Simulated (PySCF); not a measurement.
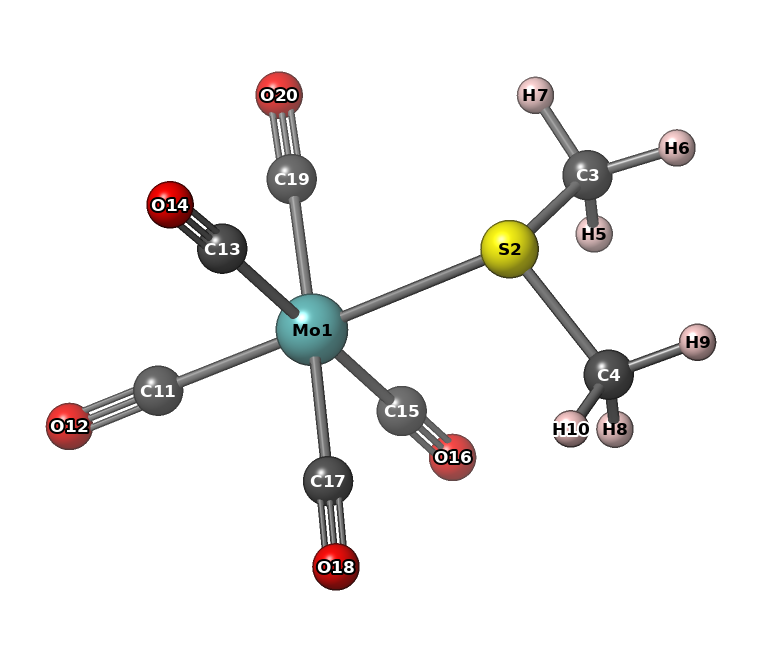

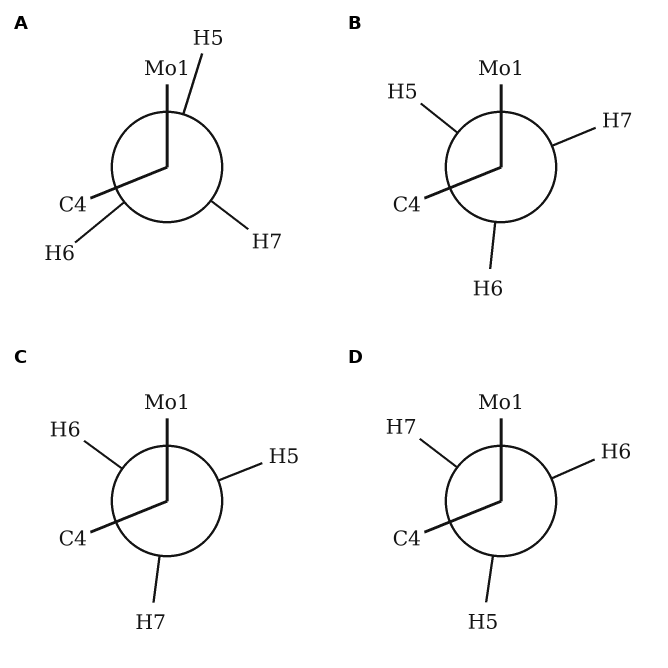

Atoms fade into the background with distance from the viewer. Bonds that would overlap in a projection are set slightly apart. Charge 0, singlet. The computed structure is the end point of a PBE0-D3(BJ)/def2-SVP optimisation. No frequency run is at hand to confirm it as a minimum.

Which Newman projection shows the view along S2–C3, with S2 in front?

B. The torsion angle Mo1–S2–C3–H5 is −52°, synclinal (gauche).

Timing: the PBE0-D3(BJ)/def2-SVP geometry optimisation behind this took 8.3 min (wall time) on 2 threads of Intel Xeon Platinum 8259CL. Shared host.
